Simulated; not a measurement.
**GaH5Se (SMILES [GaH3-][SeH2+]): density, localisation and related maps**

```xyz
7

Ga   -0.8046   -0.6649   -0.5542
Se    0.7758    0.5918    1.2577
H    -0.3674   -2.1132   -0.1159
H    -2.1456   -0.0685    0.0174
H    -0.1834   -0.0397   -1.8587
H     2.0534    0.3563    0.5729
H     0.6718    1.9383    0.6808
```

Geometry: PBE0-D4/def2-TZVP.

Method: RKS PBE0-D4/def2-TZVPP.

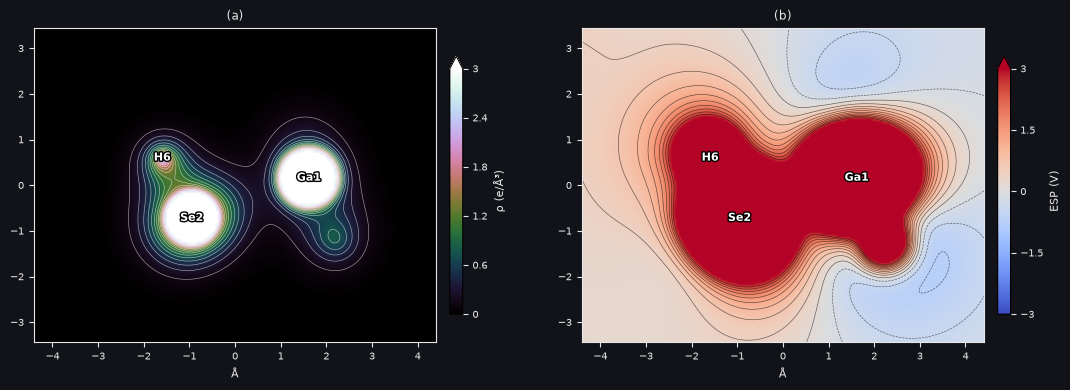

Figure 1. (a) total electron density; (b) molecular electrostatic potential on the plane of atoms Ga1, Se2 and H6.

**What do the fields say about this system?**

The plane passes through Ga, Se and H nuclei. Ga–Se (2.71 Å): ρ at the midpoint is about 0.31 e/Å³, with its minimum of 0.26 e/Å³ about 1.2 Å from Ga. Se–H (1.47 Å): the density is about 1.4 e/Å³ at the midpoint. In this plane, outside the dense part of the molecule, the potential is most negative (−0.8 V) near H4, which lies off the plane.

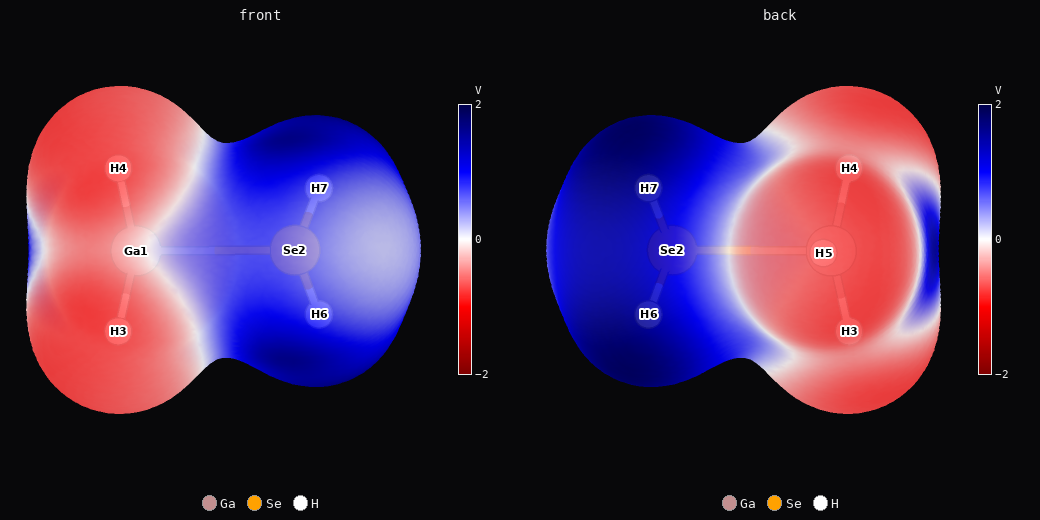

Figure 2. The molecular electrostatic potential painted on the density surface at 0.002 e/bohr³, seen from the front and from behind; red is negative and blue positive.

**Where is the surface potential most negative and most positive?**

The most negative region (about −0.8 V, or −18 kcal/mol for a unit charge) lies over H3, H4 and H5, the most positive (about +1.9 V, or +44 kcal/mol for a unit charge) over H6 and H7.

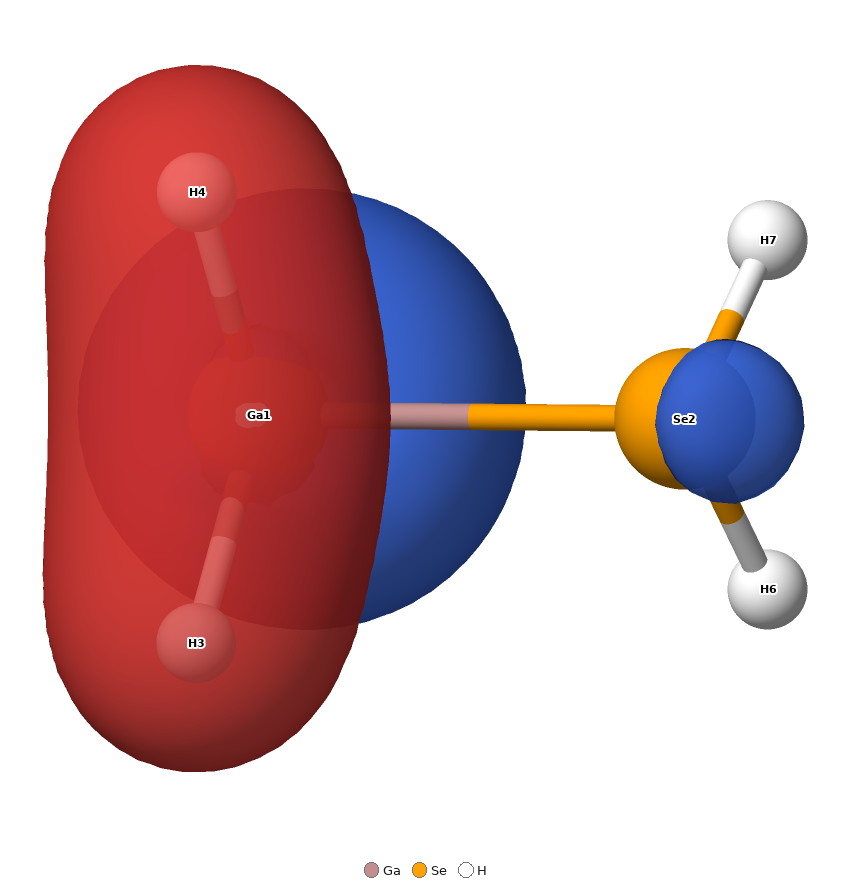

Figure 3. The HOMO at ±0.1 Å⁻³ᐟ² (blue and red are the two phases), seen across its widest extent.

**What is the character of this orbital?**

By Hirshfeld shares it lies mainly on H5 (about 40 %), Ga1 (about 40 %), H4 (about 10 %) and H3 (about 10 %). Its energy is −7.89 eV.

Cost: a run of the PBE0-D4/def2-TZVPP single point behind this (7 atoms in its input) took 4 s on 2 threads of AMD EPYC 7R13. Command: `dft run in.yaml --threads 2 --pin off --events-out ev --progress --plain --max-ram 32768MiB --backend cpu`. The host was shared, and the program was a development build.
